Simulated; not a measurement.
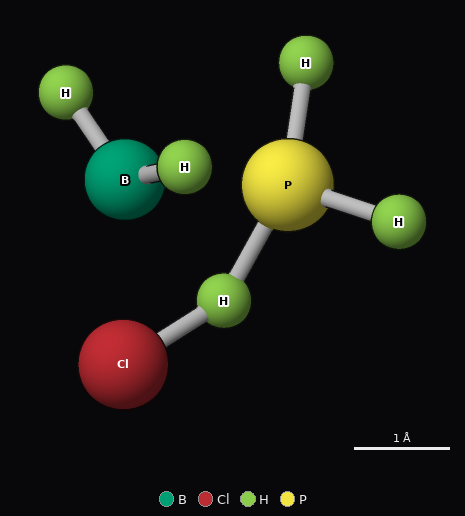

Figure 1. The starting structure (ball-and-stick view, seen at a tilt). Bond lengths as drawn: B–H 1.19 Å, Cl–H 1.34 Å and H–P 1.40 to 1.42 Å.

BPH$_{5}$Cl: geometry relaxation

The run: geometry relaxation of BPH$_{5}$Cl. Method and program: RKS B3LYP-D4/def2-SVP.

The input holds or restrains some coordinates. It belongs to a series of runs on one base structure; here: pulled along the bonds that form and break, towards end B.

**The input**
```yaml
crystal:
  periodic: [false, false, false]
  atoms:
    - { symbol: B, position_ang: [0.0, 0.0, 0.0] }
    - { symbol: Cl, position_ang: [0.0, 0.0, 2.21] }
    - { symbol: H, position_ang: [1.0305, 0.0, -0.595] }
    - { symbol: H, position_ang: [-1.0305, 0.0, -0.595] }
    - { symbol: P, position_ang: [0.0924, -2.0952, 0.6969] }
    - { symbol: H, position_ang: [-0.6759, -2.9172, -0.1694] }
    - { symbol: H, position_ang: [1.442, -2.5368, 0.6936] }
    - { symbol: H, position_ang: [0.0567, -1.2871, 1.8353] }
basis:
  gaussian: { orbitals: def2-SVP }
hamiltonian:
  xc: b3lyp
  dispersion: d4
relax:
  f_tol: 0.15
  max_steps: 25
  restrain:
    - { distance: [0, 4], at: 1.91, k: 30.0 }
    - { distance: [7, 1], at: 1.37, k: 30.0 }
    - { distance: [0, 1], at: 3.06, k: 30.0 }
    - { distance: [7, 4], at: 2.62, k: 30.0 }
```

Hardware: 1 thread of Arm Neoverse V2, 24 GiB of memory available, shared host.

Command:
```bash
dft run input.yaml --threads 1 --pin off --max-ram 2048MiB --backend cpu --events-out ev --progress --plain --runs-dir out
```

**What the program printed**
```
The last accepted step is kept in [file] (removed where the run ends without a failure and the disk answers)
Engine: dft, aarch64-unknown-linux-gnu
Functional definition: B3LYP
  parameter a0 = 0.2
  parameter ax = 0.72
  parameter ac = 0.81
  exchange = (1 - a0 - ax)*slater_x + ax*b88_x + a0*exact_x
  correlation = (1 - ac)*vwn_rpa_c + ac*lyp_c
788 factors; integrals over basis functions are off by at most 3.5e-4 eV
mean field evaluation 1: about -22557.9980 eV, gradient 1.9e1 eV
mean field evaluation 2: about -22557.9445 eV, gradient 2.0e1 eV
mean field evaluation 4: about -22559.3890 eV, gradient 7.0e-1 eV
mean field evaluation 8: about -22559.4072 eV, gradient 1.5e-2 eV
mean field -22559.40720077 eV, -829.0429233127 hartree, gradient 8.1e-6 eV, S^2 0.000000; 0 other end points of the search recorded, 0 dependent functions left out
the calculation of the forces begins
reference -22559.40741615 eV, -829.0429312279 hartree; 21, 21 occupied and 54, 54 virtual orbitals, 788 factors
relax step   1: F+E_penalty+E_count = -22559.68434251 eV  Δ(F+E_penalty+E_count) = +0.000e0 eV  max|allowed force component| = 7.035e0 eV/Å  E_restraint = 34.65315343 eV  max|allowed force component, restraints' pulls added| = 3.760e1 eV/Å  Δτ_max = 0.0000 Å  (25 SCF iters, accepted)
  distance B 0 - P 4 = 2.2100 Å
  distance H 7 - Cl 1 = 1.3417 Å
  distance B 0 - Cl 1 = 2.2100 Å
  distance H 7 - P 4 = 1.3965 Å
these checks for a lower state are left out or cut short: starts, cluster_reference, orbital_swaps, neighbouring_geometries, increment
788 factors; integrals over basis functions are off by at most 6.0e-4 eV
mean field evaluation 16: about -22559.6877 eV, gradient 1.7e1 eV
mean field -22560.55107587 eV, -829.0849599474 hartree, gradient 9.5e-6 eV, S^2 0.000000; 0 other end points of the search recorded, 0 dependent functions left out
[... from here on the field's lines of each further geometry are left out, up to the last ...]
relax step   2: F+E_penalty+E_count = -22560.81533999 eV  Δ(F+E_penalty+E_count) = -1.131e0 eV  max|allowed force component| = 3.812e0 eV/Å  E_restraint = 16.72402346 eV  max|allowed force component, restraints' pulls added| = 2.319e1 eV/Å  Δτ_max = 0.1949 Å  (33 SCF iters, accepted)
relax step   3: F+E_penalty+E_count = -22561.15464743 eV  Δ(F+E_penalty+E_count) = -3.393e-1 eV  max|allowed force component| = 3.703e0 eV/Å  E_restraint = 5.84720458 eV  max|allowed force component, restraints' pulls added| = 1.377e1 eV/Å  Δτ_max = 0.1947 Å  (33 SCF iters, accepted)
relax step   4: F+E_penalty+E_count = -22561.63569260 eV  Δ(F+E_penalty+E_count) = -4.810e-1 eV  max|allowed force component| = 2.626e0 eV/Å  E_restraint = 0.80183319 eV  max|allowed force component, restraints' pulls added| = 5.338e0 eV/Å  Δτ_max = 0.1947 Å  (28 SCF iters, accepted)
relax step   5: F+E_penalty+E_count = -22561.99782192 eV  Δ(F+E_penalty+E_count) = -3.621e-1 eV  max|allowed force component| = 1.448e0 eV/Å  E_restraint = 0.05069132 eV  max|allowed force component, restraints' pulls added| = 8.676e-1 eV/Å  Δτ_max = 0.1949 Å  (27 SCF iters, accepted)
relax step   6: F+E_penalty+E_count = -22562.17972984 eV  Δ(F+E_penalty+E_count) = -1.819e-1 eV  max|allowed force component| = 1.222e0 eV/Å  E_restraint = 0.03621791 eV  max|allowed force component, restraints' pulls added| = 9.113e-1 eV/Å  Δτ_max = 0.1999 Å  (27 SCF iters, accepted)
relax step   7: F+E_penalty+E_count = -22562.28639103 eV  Δ(F+E_penalty+E_count) = -1.067e-1 eV  max|allowed force component| = 1.162e0 eV/Å  E_restraint = 0.02261260 eV  max|allowed force component, restraints' pulls added| = 1.871e0 eV/Å  Δτ_max = 0.1970 Å  (27 SCF iters, accepted)
relax step   8: F+E_penalty+E_count = -22562.41659943 eV  Δ(F+E_penalty+E_count) = -1.302e-1 eV  max|allowed force component| = 9.993e-1 eV/Å  E_restraint = 0.02025708 eV  max|allowed force component, restraints' pulls added| = 7.645e-1 eV/Å  Δτ_max = 0.2000 Å  (27 SCF iters, accepted)
relax step   9: F+E_penalty+E_count = -22562.43161300 eV  Δ(F+E_penalty+E_count) = -1.501e-2 eV  max|allowed force component| = 1.107e0 eV/Å  E_restraint = 0.01341305 eV  max|allowed force component, restraints' pulls added| = 2.590e-1 eV/Å  Δτ_max = 0.2000 Å  (28 SCF iters, accepted)
the calculation of the forces begins
reference -22562.23957362 eV, -829.1470110954 hartree; 21, 21 occupied and 54, 54 virtual orbitals, 788 factors
relax step  10: F+E_penalty+E_count = -22562.47013136 eV  Δ(F+E_penalty+E_count) = -3.852e-2 eV  max|allowed force component| = 1.025e0 eV/Å  E_restraint = 0.01663500 eV  max|allowed force component, restraints' pulls added| = 7.763e-2 eV/Å  Δτ_max = 0.1876 Å  (27 SCF iters, accepted)
  distance B 0 - P 4 = 1.9059 Å
  distance H 7 - Cl 1 = 1.3370 Å
  distance B 0 - Cl 1 = 3.0618 Å
  distance H 7 - P 4 = 2.6211 Å
788 factors; integrals over basis functions are off by at most 3.6e-4 eV
mean field evaluation 96: about -22562.2393 eV, gradient 2.0e-5 eV
```

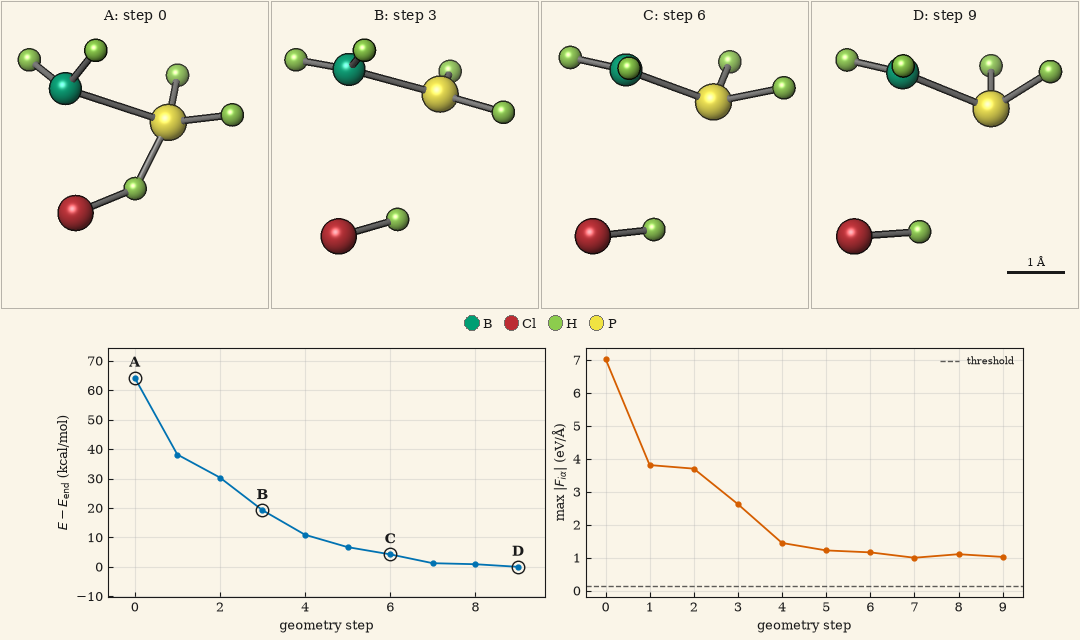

Figure 2. Frames of the restrained relaxation (ball-and-stick view, seen at a tilt) above the curves, on which the letters mark them (the first geometry is step 0 here and step 1 in the log).

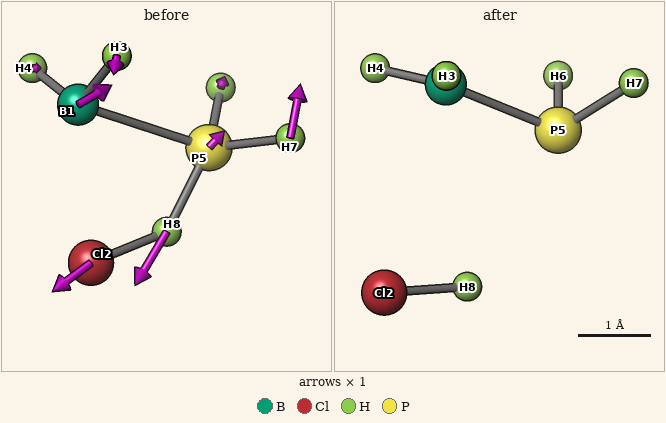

Figure 3. Before (left) and after (right) the restrained relaxation, at one scale (ball-and-stick view, seen at a tilt). The pink arrows give the displacements, at true length. H8 moves most after the best rigid fit: 0.91 Å. By element the largest moves are H 0.91 Å, Cl 0.71 Å, B 0.61 Å, P 0.33 Å. Distances before and after: P5–H8 1.397 → 2.621 Å, B1–P5 2.210 → 1.906 Å, B1–H3 1.190 → 1.199 Å, Cl2–H8 1.342 → 1.337 Å. Bonds break: P5–H8 (1.40 → 2.62 Å). Among the angles that change: H3–B1–P5 97.0° → 119.4°, H4–B1–P5 101.2° → 118.8°, H6–P5–H7 109.4° → 99.6°. The energy falls by 64.2 kcal/mol in 9 geometry steps. Largest force component: 7 eV/Å at the start, 1 eV/Å at the end. (Atoms are counted from 1 in the order of the input.)

```
mean field -22562.23934239 eV, -829.1470025977 hartree, gradient 1.2e-5 eV, S^2 0.000000; 1 other end points of the search recorded, 0 dependent functions left out
the calculation of the forces begins
reference -22562.23957362 eV, -829.1470110954 hartree; 21, 21 occupied and 54, 54 virtual orbitals, 788 factors
Total energy: -22562.47036259 eV, -829.1554924335 hartree
Atom 0 at     0.104835    -0.532845    -0.242681 Å, force     0.012484    -0.211408     0.057412 eV/Å
Atom 1 at    -0.170556     0.549785     2.608092 Å, force     0.068556    -1.008966     0.032278 eV/Å
Atom 2 at     1.099431     0.133570    -0.311483 Å, force     0.029533     0.030247    -0.043854 eV/Å
Atom 3 at    -0.969114    -0.099955    -0.561405 Å, force    -0.004808     0.034932    -0.000709 eV/Å
Atom 4 at     0.211720    -2.302588     0.456605 Å, force    -0.053836     0.172227    -0.079218 eV/Å
Atom 5 at    -0.721572    -3.007853    -0.349329 Å, force     0.017387    -0.025750     0.019436 eV/Å
Atom 6 at     1.421842    -2.794068    -0.097709 Å, force     0.021295    -0.016132    -0.012149 eV/Å
Atom 7 at    -0.061387    -0.782346     2.574310 Å, force    -0.090612     1.024850     0.026805 eV/Å
Dipole moment:     0.041795    -0.303029    -0.109800 e Å
```

**Trajectory as extended XYZ (Å, eV, eV/Å), 10 frames, from step=1 to step=10**
```
8
Properties=species:S:1:pos:R:3:forces:R:3 step=1 energy=-22559.68434
B     0.0000    0.0000    0.0000    0.3787  -3.8088   0.5153
Cl    0.0000    0.0000    2.2100    0.1272   7.0346   1.3811
H     1.0305    0.0000   -0.5950    0.5522   1.2472   0.4637
H    -1.0305    0.0000   -0.5950   -0.6059   0.8938   0.5452
P     0.0924   -2.0952    0.6969    0.2445  -2.1850  -4.8438
H    -0.6759   -2.9172   -0.1694    0.2955  -0.5184   0.0861
H     1.4420   -2.5368    0.6936   -0.0670  -0.2709  -0.5964
H     0.0567   -1.2871    1.8353   -0.9251  -2.3926   2.4487
8
Properties=species:S:1:pos:R:3:forces:R:3 step=2 energy=-22560.81534
B     0.0051   -0.1044   -0.1162    0.2592  -3.8116   0.5362
Cl    0.0015    0.0754    2.3897    0.1520   2.7962   0.3123
H     1.0492    0.0135   -0.6029    1.0498   1.4097   0.0663
H    -1.0475    0.0092   -0.6008   -0.9360   0.9378   0.1588
P     0.1052   -2.1267    0.5168    0.6101   2.2322   1.1174
H    -0.6860   -2.9433   -0.1918   -0.5900  -1.5305  -1.2719
H     1.4460   -2.5449    0.6812   -0.0114  -0.4096  -0.8848
H     0.0417   -1.2152    2.0005   -0.5337  -1.6242  -0.0343
8
Properties=species:S:1:pos:R:3:forces:R:3 step=3 energy=-22561.15465
B     0.0100   -0.2145   -0.2268    0.1008  -3.7028   0.1613
Cl    0.0024    0.1311    2.5199    0.1039   0.9584   0.3674
H     1.0664    0.0336   -0.6053    1.1286   1.4355   0.0741
H    -1.0618    0.0220   -0.6017   -0.8680   0.8096  -0.0411
P     0.1248   -2.1365    0.3555    1.4114   3.5430   1.9020
H    -0.7006   -2.9696   -0.2171   -1.3849  -2.2562  -1.4542
H     1.4462   -2.5507    0.6678   -0.2308  -0.4513  -0.8439
H     0.0277   -1.1517    2.1841   -0.2610  -0.3360  -0.1657
8
Properties=species:S:1:pos:R:3:forces:R:3 step=4 energy=-22561.63569
B     0.0144   -0.3191   -0.3267    0.2189  -2.3120  -0.1787
Cl    0.0032    0.1904    2.6162    0.0440   0.0801   0.3736
H     1.0889    0.0713   -0.5958    0.3912   1.0478   0.2977
H    -1.0770    0.0385   -0.6016   -0.2789   0.4104  -0.1301
P     0.1618   -2.1339    0.2010    1.1931   2.6258   0.9132
H    -0.7291   -3.0171   -0.2363   -1.0794  -1.7600  -0.4914
H     1.4418   -2.5644    0.6480   -0.3768  -0.4310  -0.6968
H     0.0113   -1.1021    2.3717   -0.1121   0.3388  -0.0875
8
Properties=species:S:1:pos:R:3:forces:R:3 step=5 energy=-22561.99782
B     0.0343   -0.3679   -0.4129    0.7224  -0.8131   0.1794
Cl    0.0088    0.2578    2.6081   -0.0688  -1.1126   0.3171
H     1.1021    0.2292   -0.4824   -0.6301  -0.0828   0.1441
H    -1.0640    0.0601   -0.6346    0.0690   0.0058  -0.1884
P     0.2014   -2.1472    0.1068    0.1352   1.0739  -0.0427
H    -0.7701   -3.1181   -0.1220   -0.0264  -0.3129   0.0370
H     1.4505   -2.6627    0.5210   -0.2329  -0.2061  -0.3970
H    -0.0478   -1.0875    2.4924    0.0316   1.4479  -0.0494
8
Properties=species:S:1:pos:R:3:forces:R:3 step=6 energy=-22562.17973
B     0.0280   -0.4070   -0.3439    0.5777  -0.7248  -0.1058
Cl    0.0038    0.4013    2.6204   -0.0145  -1.0410   0.1809
H     1.0688    0.2210   -0.3490   -0.4234  -0.0650   0.0978
H    -1.0552    0.0247   -0.6204    0.0110   0.0162  -0.0840
P     0.1559   -2.1923    0.1951   -0.1560   0.2555   0.3673
H    -0.7331   -3.1891   -0.3051    0.3727   0.3025   0.0361
H     1.4490   -2.7569    0.3896   -0.3248   0.0347  -0.4789
H    -0.0020   -0.9380    2.4899   -0.0425   1.2219  -0.0134
8
Properties=species:S:1:pos:R:3:forces:R:3 step=7 energy=-22562.28639
B     0.0373   -0.4408   -0.3022    0.1980  -0.7020  -0.1376
Cl   -0.0030    0.4985    2.6171   -0.0353  -0.9521   0.1215
H     1.0506    0.2003   -0.2725   -0.0789   0.0845  -0.0109
H    -1.0349   -0.0118   -0.6215   -0.0171   0.0797  -0.0388
P     0.1180   -2.2204    0.3284    0.3701  -1.1624  -0.2485
H    -0.6953   -3.2054   -0.4156    0.5954   1.0071   0.4478
H     1.4617   -2.8187    0.2030   -1.0101   0.6086  -0.1295
H    -0.0193   -0.8380    2.5397   -0.0220   1.0367  -0.0041
8
Properties=species:S:1:pos:R:3:forces:R:3 step=8 energy=-22562.41660
B     0.0676   -0.4843   -0.3027    0.0984  -0.3205   0.1055
Cl    0.0815    0.4831    2.6061   -0.3052  -0.8936   0.1430
H     1.0480    0.2125   -0.2890   -0.0739  -0.0500  -0.1354
H    -1.0215   -0.0708   -0.6045    0.0558   0.0182  -0.0364
P     0.1830   -2.2420    0.3967   -0.0032  -0.3250  -0.1431
H    -0.6826   -3.1110   -0.3485    0.2020   0.3403   0.0837
H     1.4568   -2.8048    0.0606   -0.2616   0.2313  -0.0141
H    -0.2176   -0.8190    2.5578    0.2878   0.9993  -0.0033
8
Properties=species:S:1:pos:R:3:forces:R:3 step=9 energy=-22562.43161
B     0.0795   -0.5368   -0.2411   -0.0787  -0.0415  -0.0883
Cl   -0.0971    0.5506    2.6169    0.0367  -1.1068  -0.0108
H     1.0870    0.0899   -0.4421   -0.0284  -0.0201   0.1303
H    -0.9987   -0.0403   -0.4419    0.0268  -0.0630  -0.0987
P     0.1312   -2.3151    0.4402    0.1663   0.2152   0.1393
H    -0.6400   -3.0439   -0.5000   -0.0658   0.0156  -0.0137
H     1.4330   -2.7519    0.0848   -0.0081  -0.0986  -0.1122
H    -0.0796   -0.7888    2.5595   -0.0489   1.0993   0.0541
8
Properties=species:S:1:pos:R:3:forces:R:3 step=10 energy=-22562.47013
B     0.1048   -0.5328   -0.2427    0.0125  -0.2114   0.0574
Cl   -0.1706    0.5498    2.6081    0.0686  -1.0090   0.0323
H     1.0994    0.1336   -0.3115    0.0295   0.0302  -0.0439
H    -0.9691   -0.1000   -0.5614   -0.0048   0.0349  -0.0007
P     0.2117   -2.3026    0.4566   -0.0538   0.1722  -0.0792
H    -0.7216   -3.0079   -0.3493    0.0174  -0.0257   0.0194
H     1.4218   -2.7941   -0.0977    0.0213  -0.0161  -0.0121
H    -0.0614   -0.7823    2.5743   -0.0906   1.0249   0.0268
```

**Results in brief**

| quantity | value |
| --- | --- |
| outcome | converged under the restraints of the input |
| total energy | −22562.4704 eV |
| mean-field energy | −22562.2396 eV |
| largest force (length of the vector) at the end, held atoms and coordinates included | 1.029 eV/Å |
| wall time | 27 s |
| peak memory | 0.15 GiB |
